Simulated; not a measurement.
# Infrared lines of NaLuS₂

NaLuS₂, tetragonal, space group P4̄m2 (No. 115), with a = 4.140 Å and c = 6.531 Å. Zone-centre modes computed with PBEsol by linear response (a plane-wave cutoff of 420 eV and 6 × 6 × 4 k-points), at the computed lattice constants. Each line is drawn with a width of 6 cm⁻¹, chosen for the plot; the lines are those of transverse modes, and the longitudinal ones of polar modes lie higher.

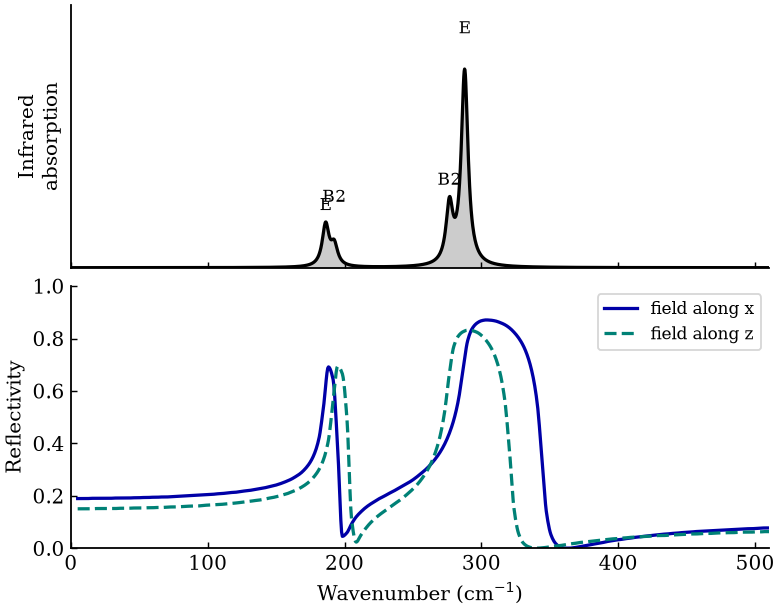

The primitive cell has four atoms, so there are 9 optical modes at the zone centre; they fall on six frequencies. In the infrared spectrum the E mode at 287.8 cm⁻¹ stands out. With the field along x more than 80 % of the light is reflected from about 290 to 330 cm⁻¹: the reststrahlen band. The reflectivity treats each mode as an oscillator whose damping is assumed to be 2 % of its frequency.

| frequency (cm⁻¹) | modes | symmetry | infrared (strongest = 100) |
| --- | --- | --- | --- |
| 67.5 | 2 | E | 0 |
| 186.2 | 2 | E | 21 |
| 192.5 | 1 | B2 | 10 |
| 269.8 | 1 | A1 | 0 |
| 276.7 | 1 | B2 | 30 |
| 287.8 | 2 | E | 100 |

The structure was drawn up for calculations; no measured crystal of this kind stands behind it.

Cost of the run (DFPT phonons, PBEsol, NaLuS2, 4 atoms, k-mesh 6×6×4, cutoff 420 eV): 2.5 min of wall time on 2 threads of Intel Xeon Platinum 8259CL at 2.50GHz (Skylake/Cascade Lake), shared host.
